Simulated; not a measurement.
## Single-point calculation of C3H6O2

C3H6O2, computed with B2PLYP/6-31G*, RKS.

The geometry comes from this level: PBE0-D4/def2-TZVP.

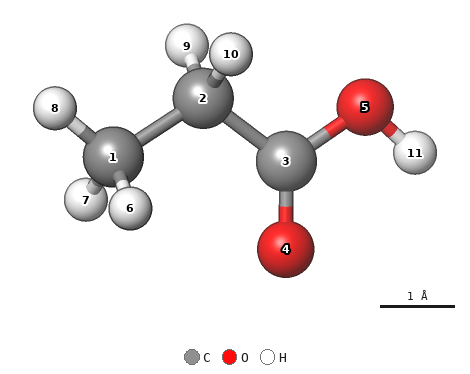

*The structure as given in the input (ball-and-stick view, seen at a tilt; atoms are numbered from 1 in the order of the input).*

Input file
```yaml
crystal:
  periodic: [false, false, false]
  atoms:
    - {symbol: C, position_ang: [-0.783540, 1.128090, 0.546590]}
    - {symbol: C, position_ang: [0.341270, 0.117580, 0.477050]}
    - {symbol: C, position_ang: [0.234880, -0.799450, -0.706330]}
    - {symbol: O, position_ang: [-0.627890, -0.777290, -1.540880]}
    - {symbol: O, position_ang: [1.247060, -1.686370, -0.738830]}
    - {symbol: H, position_ang: [-1.752370, 0.631450, 0.613470]}
    - {symbol: H, position_ang: [-0.800920, 1.756460, -0.344810]}
    - {symbol: H, position_ang: [-0.664880, 1.771580, 1.419910]}
    - {symbol: H, position_ang: [1.320940, 0.603390, 0.424350]}
    - {symbol: H, position_ang: [0.378780, -0.510780, 1.372740]}
    - {symbol: H, position_ang: [1.106680, -2.234670, -1.523290]}
basis:
  gaussian:
    orbitals: 6-31G_st_-spherical.json
hamiltonian:
  xc: {name: B2PLYP}
correlation:
  frozen_orbitals: {C: 1, H: 0, O: 1}
accuracy: high
output: {orbitals: {seedname: orbitals}}
```

Hardware: 1 thread of Arm Neoverse V2, 24 GiB of memory available, shared host.

Command:
```bash
dft run molecule.yaml --threads 1 --pin off --max-ram 3480MiB --events-out events.jsonl --progress --plain --runs-dir runs
```

Output
```
Functional definition: B2PLYP
  name "B2PLYP"
  parameter a = 0.53
  parameter c = 0.27
  exchange = (1 - a)*b88_x + a*exact_x
  correlation = (1 - c)*lyp_c + c*(mp2_os + mp2_ss)
2006 factors; integrals over basis functions are off by at most 3.4e-9 eV
mean field evaluation 1: about -7283.9771 eV, gradient 5.2e1 eV
mean field evaluation 2: about -7284.0312 eV, gradient 5.2e1 eV
mean field evaluation 4: about -7288.9840 eV, gradient 8.7e0 eV
mean field evaluation 8: about -7289.1336 eV, gradient 7.3e-1 eV
mean field evaluation 16: about -7289.1349 eV, gradient 8.1e-5 eV
mean field -7289.13486146 eV, -267.8707654057 hartree, gradient 8.2e-8 eV, S^2 0.000000; 0 other end points of the search recorded, 0 dependent functions left out
5 core orbitals not correlated: weight in the atoms' cores, before any rotation towards them, 1.000 or more for the frozen orbitals, at most 0.000 for the correlated occupied ones
reference -7289.13488223 eV, -267.8707661688 hartree; 15, 15 occupied and 62, 62 virtual orbitals, 2006 factors
second order -24.37826623 eV of doubles, -0.00000000 eV of singles
Total energy: -7295.71701411 eV, -268.1126550539 hartree
```

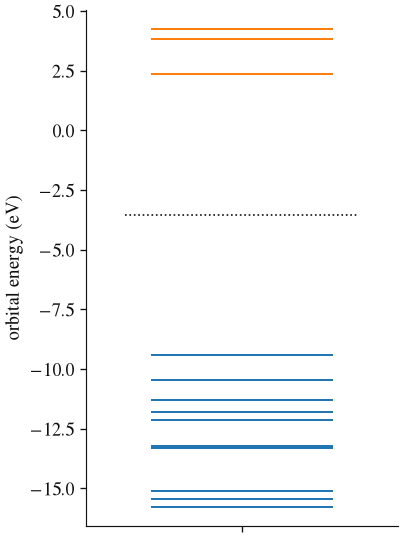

*Orbital energies near the frontier; the dotted line parts filled from empty levels, and levels within 0.02 eV of each other stand side by side.*

Highest filled −9.41 eV, lowest empty 2.35 eV, 11.76 eV apart.

Key numbers

```tsv
quantity	value
outcome	converged
total energy	−268.112655 hartree
SCF energy	−267.870766 hartree
basis functions	82
SCF solution under orbital rotations	stable
HOMO	−9.41 eV
LUMO	2.35 eV
wall time	8.7 s
peak memory	0.27 GiB
```
